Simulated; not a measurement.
# 48SiO₂–36B₂O₃–8MgO–8CaO (mol %) glass: how the network is joined

A 48SiO₂–36B₂O₃–8MgO–8CaO (mol %) glass at 2.41 g/cm³. The cell comes from a melt at 3000 K, run with Guillot and Sator's pair potential (2007) with the boron terms of Wang and co-workers (2018) and cooled to 300 K at 50 K/ps; the structure is a snapshot at 300 K.

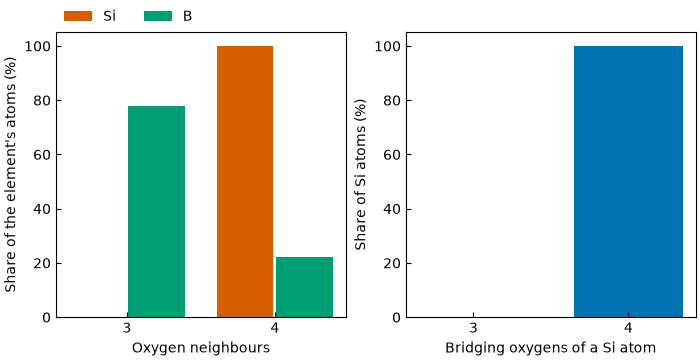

All 12 Si atoms have four oxygen neighbours. Of the 18 B atoms 14 have three oxygen neighbours and 4 have four. Bonds to Mg and Ca aren't counted here. An oxygen bridges where it is bound to two or more Si or B atoms: 51 of the 55 oxygens do, 4 hang on one such atom. On average a Si atom has 4.00 bridging oxygens. Neighbouring units (each a Si or B atom with its oxygens) share one corner each, never an edge.

Unless a measurement is named, the values are calculated.

Cost of the run (SCF, PBE, Ca2Mg2Si12B18O55, 89 atoms, k-mesh 1×1×1, cutoff 420 eV): 15 s of wall time on 4 threads of Arm Neoverse V1, shared host.
